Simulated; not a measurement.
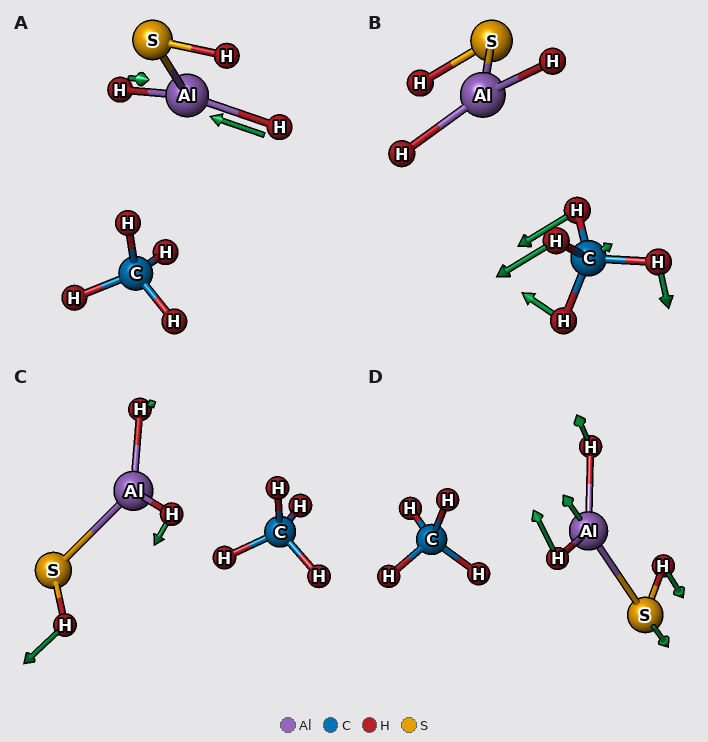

4 normal modes of one molecule or complex, as arrows. Harmonic vibrations computed with RKS PBE0-D4/def2-TZVP at a stationary point of the same level. It is a saddle point of order 1.

Match the panels to the wavenumbers 488 cm⁻¹, 682 cm⁻¹, 1282 cm⁻¹, 1940 cm⁻¹.

Answer. A: 1940 cm⁻¹, in-phase stretching of 2 Al–H bonds
B: 1282 cm⁻¹, H–C–H bending
C: 682 cm⁻¹, Al–S–H bending
D: 488 cm⁻¹, Al–S stretching

Time and hardware: the PBE0-D4/def2-TZVP vibrational analysis behind this (10 atoms in its input) needed 40 s of wall time on 2 threads of AMD EPYC 9R45. The host was shared, and the program was a development build.
